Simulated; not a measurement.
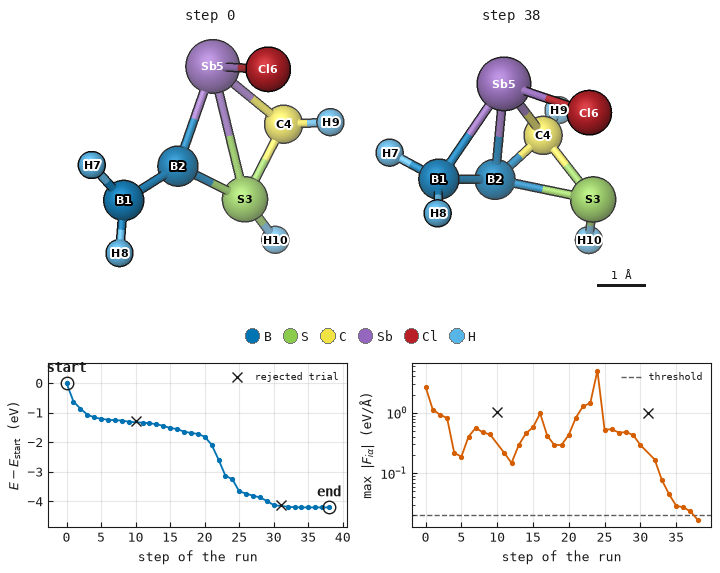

First and last geometry of a relaxation of CH4B2ClSSb, with the history of the run. The picture is a ball-and-stick view, seen at a tilt.

The run was meant to prepare an end point of a later path (hydrogen shift) calculation, from a guessed geometry; whether the relaxed structure still is that end point isn't judged here.

All numbers below come from RKS PBE-D4/def2-SVP.

The input:
```yaml
crystal:
  periodic: [false, false, false]
  atoms:
    - { symbol: B, position_ang: [-1.0227, -2.1787, -0.2665] }
    - { symbol: B, position_ang: [-0.1018, -0.7985, -0.3073] }
    - { symbol: S, position_ang: [1.4938, -0.304, 0.5823] }
    - { symbol: C, position_ang: [1.3954, 1.4462, 0.1574] }
    - { symbol: Sb, position_ang: [-0.3753, 1.2962, -1.0943] }
    - { symbol: Cl, position_ang: [-1.8729, 1.8165, 0.7381] }
    - { symbol: H, position_ang: [-2.0805, -2.1182, -0.8407] }
    - { symbol: H, position_ang: [-0.693, -3.0807, 0.3065] }
    - { symbol: H, position_ang: [1.1339, 2.067, 1.1067] }
    - { symbol: H, position_ang: [2.76765, -0.44903, 1.09287] }
basis:
  gaussian: { orbitals: def2-SVP }
hamiltonian:
  xc: pbe
  dispersion: d4
relax:
  f_tol: 0.02
  max_steps: 50
```

Command:
```bash
dft run input.yaml --threads 2 --pin off --max-ram 3072MiB --backend cpu --events-out ev --progress --plain --runs-dir out
```

Did the run converge, and what did it change?

It converged. Over 36 accepted moves (38 points after the start) the energy falls by 4.202 eV. The largest force component goes from 2.7 to 0.017 eV/Å. The line search rejected the trial steps at points 10, 31 of the run, counted from 0. The atom that moves furthest after the best rigid fit is H9 (2.02 Å). Largest moves by element: H 2.02 Å, S 1.19 Å, Sb 1.18 Å, Cl 1.12 Å, C 0.93 Å, B 0.67 Å. Among the contacts that change: B2–C4 2.738 → 1.494 Å, B1–Sb5 3.630 → 2.443 Å, S3–Sb5 2.977 → 3.303 Å, B2–S3 1.893 → 2.118 Å. New bonds form, among them: B2–C4 (2.74 → 1.49 Å). Among the angles between lasting bonds that change: B2–S3–H10 157.6° → 91.2°, B1–B2–Sb5 135.6° → 71.7°, B2–S3–C4 95.6° → 43.6°.

```csv
step,"E − E(0), eV","largest force component, eV/Å",note
0,0.0000,2.6838,
1,-0.6229,1.1330,
2,-0.8625,0.9319,
3,-1.0640,0.8197,
4,-1.1604,0.2168,
5,-1.2074,0.1889,
6,-1.2394,0.4040,
7,-1.2569,0.5636,
8,-1.2649,0.4745,
9,-1.3076,0.4390,
10,-1.2810,1.0142,rejected
11,-1.3380,0.2161,
13,-1.3891,0.2907,
14,-1.4451,0.4561,
16,-1.5518,0.9776,
17,-1.6410,0.4145,
19,-1.7184,0.2942,
20,-1.8115,0.4335,
22,-2.5829,1.2897,
23,-3.1327,1.4408,
25,-3.6615,0.5248,
26,-3.7337,0.5350,
28,-3.8651,0.4794,
29,-3.9813,0.4294,
31,-4.1238,1.0121,rejected
32,-4.1780,0.1686,
34,-4.2015,0.0452,
35,-4.2019,0.0289,
37,-4.2023,0.0233,
38,-4.2023,0.0169,
```

Time and hardware: the PBE-D4/def2-SVP relaxation behind this (10 atoms in its input) took 99 s on 2 threads of Intel Xeon Platinum 8488C (Sapphire Rapids), with a peak memory of 0.21 GiB. The host was shared, and the program was a development build.
